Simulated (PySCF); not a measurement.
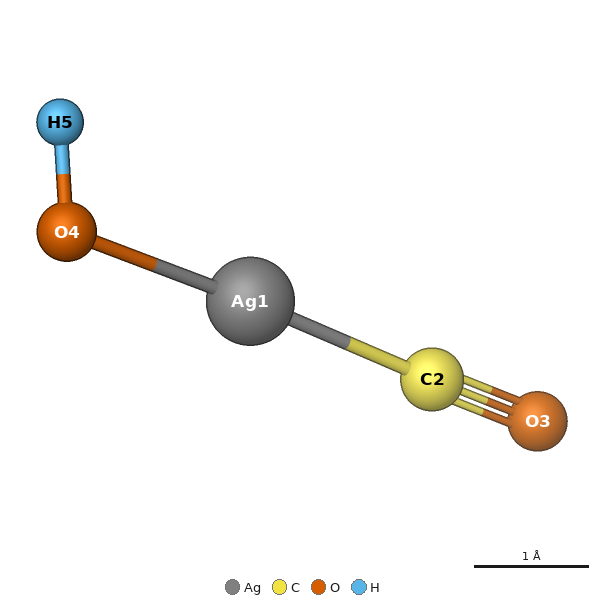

The view is orthographic, and the bar gives the scale. Charge 0, singlet. Computed geometry: PBE0-D3(BJ)/def2-SVP optimisation. No frequency run is at hand to confirm it as a minimum.

Reconstruct the coordinates (Å) as seen: x to the right, y up, z towards the viewer, origin at the mean of the atomic positions.

```xyz
5
CHAgO2
Ag  -0.17  -0.09   0.10
C    1.43  -0.77  -0.82
O    2.35  -1.14  -1.35
O   -1.78   0.52   1.02
H   -1.84   1.48   1.06
```

Timing: the PBE0-D3(BJ)/def2-SVP geometry optimisation behind this (5 atoms in its input) took 32 s of wall time on one thread (processor not recorded).
